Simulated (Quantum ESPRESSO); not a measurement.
# Short-range order in amorphous germanium

Amorphous germanium at 5.08 g/cm³. 61 atoms were held at 3500 K as a melt, then quenched to 100 K at 5 K/ps, with Tersoff's potential (1989), and the energy was minimised. g(r) compares the number of pairs at each distance with that of a uniform spread of atoms; distances are smeared by 0.05 Å.

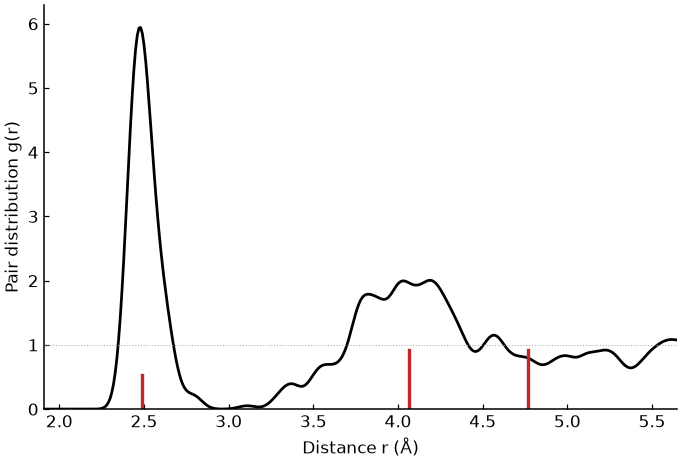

The Ge–Ge bonds average 2.51 Å, with a spread of 0.08 Å. Any cutoff between 2.81 and 3.10 Å counts the same neighbours: 4.10 for each Ge atom on average. Bars mark the neighbour shells that the diamond structure has at this density, taller where they hold more atoms. The second peak, at 4.2 Å, stands near the second shell but is broad; the third shell, at 4.8 Å, has no peak of its own. Beyond 5.7 Å, half the width of the box, the cell's own copies would show.

Unless a measurement is named, the values are calculated.

Run time: 4.6 min on 4 MPI ranks of Arm Neoverse V1, shared host (Quantum ESPRESSO's pw.x, SCF, PBE, Ge, 61 atoms, k-mesh 1×1×1).

[This study's Quantum ESPRESSO runs used version 7.5.]
